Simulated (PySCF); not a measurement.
# C₂F₂O₂ (Oxalyl fluoride): what the fields show

```csv
atom,x (Å),y (Å),z (Å)
O,0.7528,1.2876,0.8935
C,0.6545,0.3069,0.2486
F,1.6774,-0.4246,-0.1430
C,-0.6539,-0.3061,-0.2556
O,-0.7513,-1.2871,-0.9001
F,-1.6770,0.4253,0.1354
```

Geometry: PBE0-D3(BJ)/def2-SVP.

Level of theory: CAM-B3LYP/def2-SVPD, SCF density, gas phase in PySCF.

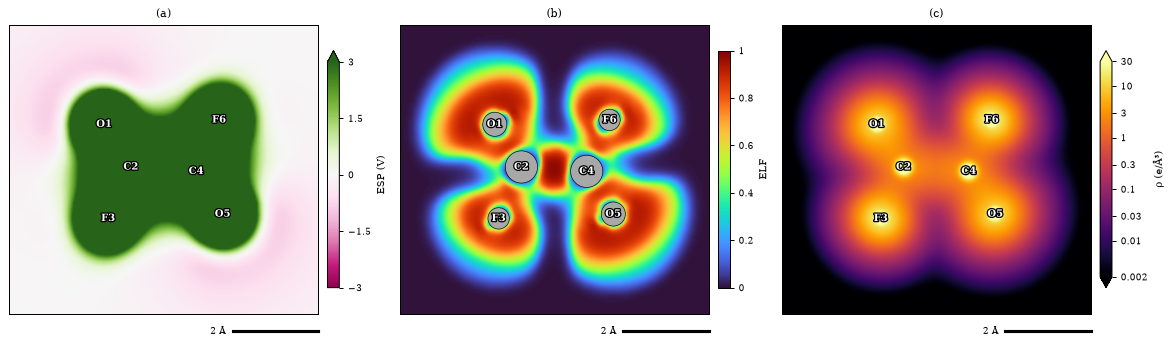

Figure 1. (a) electrostatic potential; (b) electron localisation function; (c) electron density on the molecular plane. Grey discs cover the atomic cores in the ELF map.

**What does the map show?**

The plane passes through O, C and F nuclei. C–O (1.18 Å): ρ at the midpoint is about 3.6 e/Å³; the ELF peaks at about 0.85 between the atoms; a short, multiple covalent bond. C–F (1.32 Å): ρ at the midpoint is about 2.5 e/Å³; the ELF peaks at about 0.85 between the atoms: a shared but strongly polarised pair. C–C (1.53 Å): ρ at the midpoint is about 1.7 e/Å³; the ELF peaks at about 1 between the atoms (localised, covalent bonding). The ELF also peaks beside O5, F3, O1 and F6, away from the bonds: lone-pair regions. In this plane, outside the dense part of the molecule, the potential is most negative (−0.8 V) near O1 and O5.

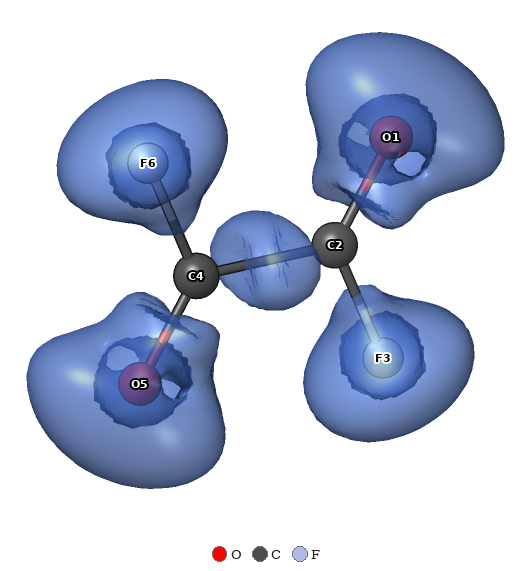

Figure 2. Isosurface of the electron localisation function at 0.75 (blue), seen at a tilt. Core shells and regions of very low density are left out.

**Identify the bonds, lone pairs and shells in this picture.**

The surface consists of one region between bonded C–C atoms (shared pairs), two regions on F in which the atom's valence shell and bonds are merged and two regions on O in which the atom's valence shell and bonds are merged.

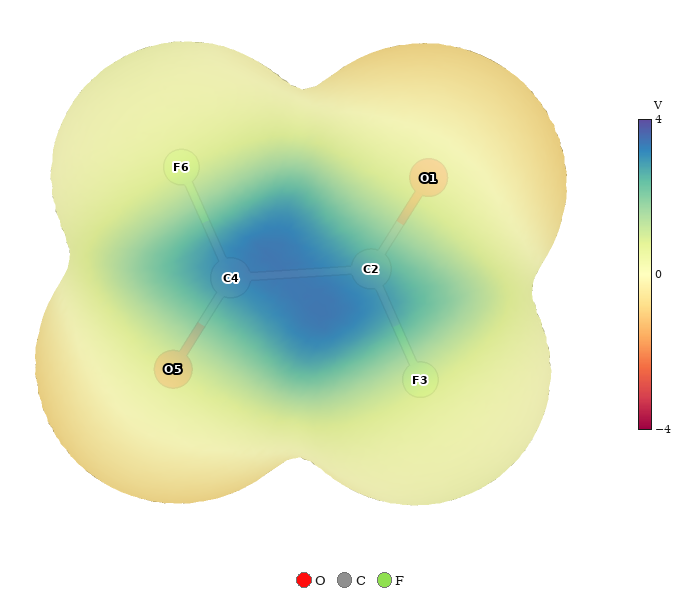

Figure 3. The electrostatic potential painted on the density surface at 0.004 e/bohr³, seen across its widest extent; red is negative and blue positive.

**Where is the surface potential most negative and most positive?**

The most negative region (about −0.8 V) lies over O1 and O5, the most positive (about +3.4 V) over the π face of C2 and C4.

Cost: the TDDFT CAM-B3LYP/def2-SVPD run behind this (6 atoms in its input) took 13 s (wall time) on one thread (processor not recorded).
